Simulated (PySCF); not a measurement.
**Energy and gradient calculation of C16H11NS**

The run: energy and gradient calculation of C16H11NS. Method and program: HF/3-21G, RHF (PySCF 2.14.0).

The geometry comes from this level: GFN2-xTB. Figures and captions count atoms from 1; the log counts them from 0 in places.

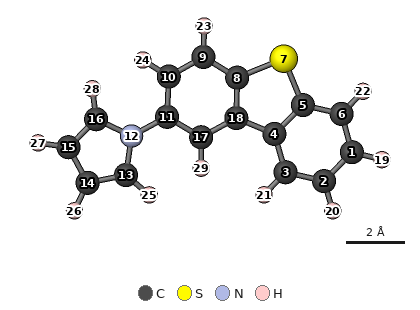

The structure (ball-and-stick view, seen at an oblique angle; atoms are numbered from 1 in the order of the input).

Input (run.py)
```python
from pyscf import gto, scf

mol = gto.M(
    atom='''
C     -4.893480     0.759600     0.000000
C     -3.925230     1.759290     0.000000
C     -2.582830     1.441090     0.000000
C     -2.191880     0.105180     0.000000
C     -3.183160    -0.891050     0.000000
C     -4.531320    -0.573390     0.000000
S     -2.515590    -2.509050     0.000000
C     -0.892340    -1.860930     0.000000
C      0.284430    -2.589610     0.000000
C      1.488230    -1.918160     0.000000
C      1.547170    -0.516100     0.000000
N      2.781060     0.142130     0.000000
C      2.973920     1.499240     0.000000
C      4.310950     1.761930     0.000000
C      4.977130     0.517490     0.000000
C      4.017390    -0.449810     0.000000
C      0.356560     0.203250     0.000000
C     -0.865220    -0.457240     0.000000
H     -5.939200     1.027690     0.000000
H     -4.230370     2.794940     0.000000
H     -1.835720     2.220330     0.000000
H     -5.275290    -1.354770     0.000000
H      0.259460    -3.668010     0.000000
H      2.394230    -2.499990     0.000000
H      2.162270     2.196490     0.000000
H      4.767280     2.731980     0.000000
H      6.037360     0.359060     0.000000
H      4.148460    -1.511720     0.000000
H      0.355720     1.280110     0.000000
''',
    verbose=3,
    basis='3-21g',
    max_memory=9920,
    spin=0,
)

hf = scf.RHF(mol)
hf = hf.density_fit(auxbasis='def2-universal-jkfit')
hf.kernel()
if not hf.converged:
    hf = hf.newton().run(hf.mo_coeff, hf.mo_occ)

etot = hf.e_tot
print('E = %.10f Eh' % etot)
grad = hf.nuc_grad_method().kernel()
hf.analyze()
```

Machine: 8 threads of Arm Neoverse N1, 98 GiB of memory available, shared host.

Run as:
```bash
OMP_NUM_THREADS=8 python run.py
```

Log
```
converged SCF energy = -1058.58251572668
E = -1058.5825157267 Eh
--------------- DFRHF gradients ---------------
         x                y                z
0 C     0.0057753678     0.0004503273     0.0000000000
1 C     0.0003845829    -0.0062090608     0.0000000000
2 C    -0.0034766815    -0.0009433113     0.0000000000
3 C     0.0210775547     0.0001795795    -0.0000000000
4 C     0.0114021707    -0.0331322214     0.0000000000
5 C    -0.0024937396     0.0008266321     0.0000000000
6 S     0.0167821785     0.0375566585    -0.0000000000
7 C    -0.0338797337    -0.0158807564    -0.0000000000
8 C     0.0041474554    -0.0040661267     0.0000000000
9 C    -0.0045752918     0.0019735482     0.0000000000
10 C     0.0159862936     0.0062791784     0.0000000000
11 N     0.0012067628     0.0006637204    -0.0000000000
12 C    -0.0016537808    -0.0254288892     0.0000000000
13 C     0.0101907308    -0.0128306768     0.0000000000
14 C    -0.0051042999     0.0156290330    -0.0000000000
15 C    -0.0222051873     0.0128327717     0.0000000000
16 C    -0.0004869453    -0.0014872911     0.0000000000
17 C    -0.0154756904     0.0177574035    -0.0000000000
18 H    -0.0057278773     0.0013049403     0.0000000000
19 H    -0.0018360448     0.0058184083    -0.0000000000
20 H     0.0048164330     0.0034872084     0.0000000000
21 H    -0.0034546864    -0.0048756787     0.0000000000
22 H    -0.0012859022    -0.0058435461    -0.0000000000
23 H     0.0059924136    -0.0043174683    -0.0000000000
24 H    -0.0045310357     0.0050286384    -0.0000000000
25 H     0.0032496503     0.0039462963    -0.0000000000
26 H     0.0050774265     0.0004761555    -0.0000000000
27 H     0.0016894613    -0.0065756039     0.0000000000
28 H    -0.0015915850     0.0073801311    -0.0000000000
----------------------------------------------
**** MO energy ****
MO #1   energy= -91.3437554280787  occ= 2
MO #2   energy= -15.5587749911845  occ= 2
MO #3   energy= -11.2532577110589  occ= 2
MO #4   energy= -11.2316691846106  occ= 2
MO #5   energy= -11.2277495171223  occ= 2
MO #6   energy= -11.211859439128   occ= 2
MO #7   energy= -11.2064829863508  occ= 2
MO #8   energy= -11.2046685624384  occ= 2
MO #9   energy= -11.2032098888578  occ= 2
MO #10  energy= -11.2027495224448  occ= 2
MO #11  energy= -11.1989352142903  occ= 2
MO #12  energy= -11.1977006994145  occ= 2
MO #13  energy= -11.1976087660545  occ= 2
MO #14  energy= -11.1968639632117  occ= 2
MO #15  energy= -11.1937005509776  occ= 2
MO #16  energy= -11.1896940786856  occ= 2
MO #17  energy= -11.1586564634838  occ= 2
MO #18  energy= -11.158105950043   occ= 2
MO #19  energy= -8.93876097035344  occ= 2
MO #20  energy= -6.61375900554778  occ= 2
MO #21  energy= -6.61250226526051  occ= 2
MO #22  energy= -6.60924652740434  occ= 2
MO #23  energy= -1.33352583376176  occ= 2
MO #24  energy= -1.22355568415448  occ= 2
MO #25  energy= -1.17189433053457  occ= 2
MO #26  energy= -1.12312652229921  occ= 2
MO #27  energy= -1.07578470422924  occ= 2
MO #28  energy= -1.06997501568232  occ= 2
MO #29  energy= -1.02610829870821  occ= 2
MO #30  energy= -1.00224895901156  occ= 2
MO #31  energy= -0.98687988912449  occ= 2
MO #32  energy= -0.960125648338376 occ= 2
MO #33  energy= -0.890319948970765 occ= 2
MO #34  energy= -0.8465861542736   occ= 2
MO #35  energy= -0.826377906133855 occ= 2
MO #36  energy= -0.8192700943433   occ= 2
MO #37  energy= -0.775747614014524 occ= 2
MO #38  energy= -0.771717064648579 occ= 2
MO #39  energy= -0.756141624599367 occ= 2
MO #40  energy= -0.704823927355226 occ= 2
MO #41  energy= -0.686474743312457 occ= 2
MO #42  energy= -0.667298303014381 occ= 2
MO #43  energy= -0.648583526554289 occ= 2
MO #44  energy= -0.629442080514811 occ= 2
MO #45  energy= -0.62825714678534  occ= 2
MO #46  energy= -0.616667385142168 occ= 2
MO #47  energy= -0.616639548715123 occ= 2
MO #48  energy= -0.601885768420014 occ= 2
MO #49  energy= -0.590011706467847 occ= 2
MO #50  energy= -0.575252653654194 occ= 2
MO #51  energy= -0.56731623951755  occ= 2
MO #52  energy= -0.553680903201618 occ= 2
MO #53  energy= -0.534229653444095 occ= 2
MO #54  energy= -0.524596374542998 occ= 2
MO #55  energy= -0.514173146291441 occ= 2
MO #56  energy= -0.512904569837821 occ= 2
MO #57  energy= -0.499016742872091 occ= 2
MO #58  energy= -0.469152164100146 occ= 2
MO #59  energy= -0.449334080982186 occ= 2
MO #60  energy= -0.405385877491308 occ= 2
MO #61  energy= -0.388515833200794 occ= 2
MO #62  energy= -0.340532856603019 occ= 2
MO #63  energy= -0.313279687528999 occ= 2
MO #64  energy= -0.305378525320026 occ= 2
MO #65  energy= -0.286186799797871 occ= 2
MO #66  energy= 0.0849293420532629 occ= 0
MO #67  energy= 0.118501463742023  occ= 0
MO #68  energy= 0.136807279438915  occ= 0
MO #69  energy= 0.18068494855486   occ= 0
MO #70  energy= 0.181772222483021  occ= 0
MO #71  energy= 0.223603943250667  occ= 0
MO #72  energy= 0.23886767005456   occ= 0
MO #73  energy= 0.263113714617733  occ= 0
MO #74  energy= 0.266823775644622  occ= 0
MO #75  energy= 0.274245164034053  occ= 0
MO #76  energy= 0.296244254939387  occ= 0
MO #77  energy= 0.301462271732389  occ= 0
MO #78  energy= 0.32021927585873   occ= 0
MO #79  energy= 0.335051299142814  occ= 0
MO #80  energy= 0.346305023130495  occ= 0
MO #81  energy= 0.352912606770103  occ= 0
MO #82  energy= 0.359746678703487  occ= 0
MO #83  energy= 0.362833564325252  occ= 0
MO #84  energy= 0.382527581038532  occ= 0
MO #85  energy= 0.403259370312638  occ= 0
MO #86  energy= 0.406682193379124  occ= 0
MO #87  energy= 0.410002833728083  occ= 0
MO #88  energy= 0.425138702805933  occ= 0
MO #89  energy= 0.435045857727768  occ= 0
MO #90  energy= 0.449992026552128  occ= 0
MO #91  energy= 0.462664065471835  occ= 0
MO #92  energy= 0.495089475598928  occ= 0
MO #93  energy= 0.503806739443124  occ= 0
MO #94  energy= 0.518444790678126  occ= 0
MO #95  energy= 0.551137407908721  occ= 0
MO #96  energy= 0.575824801989863  occ= 0
MO #97  energy= 0.609221138404176  occ= 0
MO #98  energy= 0.617976962356584  occ= 0
MO #99  energy= 0.640479722830974  occ= 0
MO #100 energy= 0.643884496734624  occ= 0
MO #101 energy= 0.667185201762541  occ= 0
MO #102 energy= 0.695682817808058  occ= 0
MO #103 energy= 0.720441490266051  occ= 0
MO #104 energy= 0.723403466530067  occ= 0
MO #105 energy= 0.758012863788997  occ= 0
MO #106 energy= 0.811188734031236  occ= 0
MO #107 energy= 0.863490895083806  occ= 0
MO #108 energy= 0.876067107088633  occ= 0
MO #109 energy= 0.883348765093013  occ= 0
MO #110 energy= 0.89276515093977   occ= 0
MO #111 energy= 0.912598963597052  occ= 0
MO #112 energy= 0.921557054825441  occ= 0
MO #113 energy= 0.941636997125188  occ= 0
MO #114 energy= 0.954104264198404  occ= 0
MO #115 energy= 0.959041210834115  occ= 0
MO #116 energy= 0.966645856294253  occ= 0
MO #117 energy= 0.975870899103566  occ= 0
MO #118 energy= 0.994648333387869  occ= 0
MO #119 energy= 1.001921585692     occ= 0
MO #120 energy= 1.00454092282508   occ= 0
MO #121 energy= 1.02419944251326   occ= 0
MO #122 energy= 1.02560072447708   occ= 0
MO #123 energy= 1.02830815500621   occ= 0
MO #124 energy= 1.03649767801424   occ= 0
MO #125 energy= 1.04392823417667   occ= 0
MO #126 energy= 1.04961329273441   occ= 0
MO #127 energy= 1.06362556543893   occ= 0
MO #128 energy= 1.06608109239935   occ= 0
MO #129 energy= 1.07266521385827   occ= 0
MO #130 energy= 1.0754597826876    occ= 0
MO #131 energy= 1.09751457900335   occ= 0
MO #132 energy= 1.10188124054591   occ= 0
MO #133 energy= 1.10854405832567   occ= 0
MO #134 energy= 1.13662180678511   occ= 0
MO #135 energy= 1.15002219234271   occ= 0
MO #136 energy= 1.171416772267     occ= 0
MO #137 energy= 1.18544079197562   occ= 0
MO #138 energy= 1.21272495508337   occ= 0
MO #139 energy= 1.21396377105788   occ= 0
MO #140 energy= 1.23554312854627   occ= 0
MO #141 energy= 1.26075680676414   occ= 0
MO #142 energy= 1.27187665965364   occ= 0
MO #143 energy= 1.28063924529536   occ= 0
MO #144 energy= 1.29703823491196   occ= 0
MO #145 energy= 1.31702945525089   occ= 0
MO #146 energy= 1.31796036424945   occ= 0
MO #147 energy= 1.33235928677996   occ= 0
MO #148 energy= 1.36323276527792   occ= 0
MO #149 energy= 1.38342436644299   occ= 0
MO #150 energy= 1.40600079680778   occ= 0
MO #151 energy= 1.41723952368494   occ= 0
MO #152 energy= 1.44040760889337   occ= 0
MO #153 energy= 1.45412567345032   occ= 0
MO #154 energy= 1.48991043081506   occ= 0
MO #155 energy= 1.49414880921684   occ= 0
MO #156 energy= 1.53375421475556   occ= 0
MO #157 energy= 1.54765297772379   occ= 0
MO #158 energy= 1.55196610963047   occ= 0
MO #159 energy= 1.57806795217956   occ= 0
MO #160 energy= 1.59237102983447   occ= 0
MO #161 energy= 1.60684893115379   occ= 0
MO #162 energy= 1.64209390181063   occ= 0
MO #163 energy= 1.64459851020712   occ= 0
MO #164 energy= 1.65097628678223   occ= 0
MO #165 energy= 1.70120361835983   occ= 0
MO #166 energy= 1.71538651795405   occ= 0
MO #167 energy= 1.7234832501107    occ= 0
MO #168 energy= 1.72527232898322   occ= 0
MO #169 energy= 1.77111425198762   occ= 0
MO #170 energy= 1.79126987378881   occ= 0
MO #171 energy= 1.79551646545165   occ= 0
MO #172 energy= 1.80785484763466   occ= 0
MO #173 energy= 1.81986747845932   occ= 0
MO #174 energy= 1.84323741355473   occ= 0
MO #175 energy= 1.93607287103372   occ= 0
MO #176 energy= 1.95891716925987   occ= 0
MO #177 energy= 1.98781216646579   occ= 0
MO #178 energy= 2.06412422919418   occ= 0
MO #179 energy= 2.13149998281514   occ= 0
MO #180 energy= 2.21164627407525   occ= 0
MO #181 energy= 2.23410567281742   occ= 0
MO #182 energy= 2.24173299618952   occ= 0
MO #183 energy= 2.35172691559344   occ= 0
MO #184 energy= 2.39457958451603   occ= 0
MO #185 energy= 2.47335296199605   occ= 0
MO #186 energy= 2.73790513760421   occ= 0
MO #187 energy= 2.78408904723782   occ= 0
MO #188 energy= 3.2631909359621    occ= 0
 ** Mulliken atomic charges  **
charge of    0C =     -0.09087
charge of    1C =     -0.10761
charge of    2C =     -0.09133
charge of    3C =     -0.02085
charge of    4C =     -0.09104
charge of    5C =     -0.10508
charge of    6S =      0.17927
charge of    7C =     -0.11375
charge of    8C =     -0.08531
charge of    9C =     -0.13053
charge of   10C =      0.13012
charge of   11N =     -0.11007
charge of   12C =     -0.04890
charge of   13C =     -0.16238
charge of   14C =     -0.16335
charge of   15C =     -0.04800
charge of   16C =     -0.13459
charge of   17C =      0.00089
charge of   18H =      0.10760
charge of   19H =      0.10577
charge of   20H =      0.10335
charge of   21H =      0.11066
charge of   22H =      0.11381
charge of   23H =      0.10905
charge of   24H =      0.10948
charge of   25H =      0.10837
charge of   26H =      0.10843
charge of   27H =      0.11080
charge of   28H =      0.10607
Dipole moment(X, Y, Z, Debye): -0.78642,  0.65519,  0.00000
```

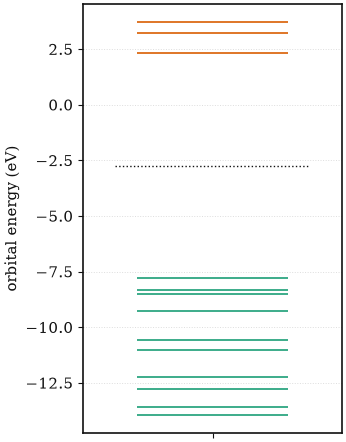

Orbital energies near the frontier; the dotted line parts filled from empty levels, and levels within 0.02 eV of each other stand side by side. Highest filled −7.79 eV, lowest empty 2.31 eV, 10.10 eV apart.

Results in brief

```json
{"quantity": "outcome", "value": "converged"}
{"quantity": "total energy", "value": "−1058.582516 hartree"}
{"quantity": "basis functions", "value": "188"}
{"quantity": "largest force", "value": "2.115 eV/Å"}
{"quantity": "HOMO", "value": "−7.79 eV"}
{"quantity": "LUMO", "value": "2.31 eV"}
{"quantity": "dipole moment", "value": "1.02 D"}
{"quantity": "wall time", "value": "14 s (CPU time 2.2 min)"}
{"quantity": "peak memory", "value": "1.1 GiB"}
```
